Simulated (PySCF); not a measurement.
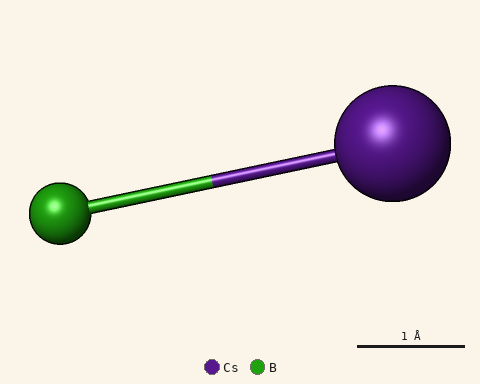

A diatomic species, drawn at its PBE0/jorge-DZP-DKH (UKS) bond length. Charge 0, triplet. Singly occupied orbitals: π↑ σ↑. Program: PySCF 2.14.0; spin-free X2C-1e, Gaussian nucleus.

Give the equilibrium distance, the harmonic wavenumber and the dissociation energy to ground-configuration atoms with CCSD/jorge-DZP-DKH (UHF); PBE0/jorge-DZP-DKH (UKS); PBEsol/jorge-DZP-DKH (UKS).

The species is CsB.

```tsv
level	r_e (Å)	ω_e (cm⁻¹)	D_e (eV)
CCSD/jorge-DZP-DKH (UHF)	3.288	209	0.40
PBE0/jorge-DZP-DKH (UKS)	3.229	220	0.95
PBEsol/jorge-DZP-DKH (UKS)	3.208	219	1.14
```
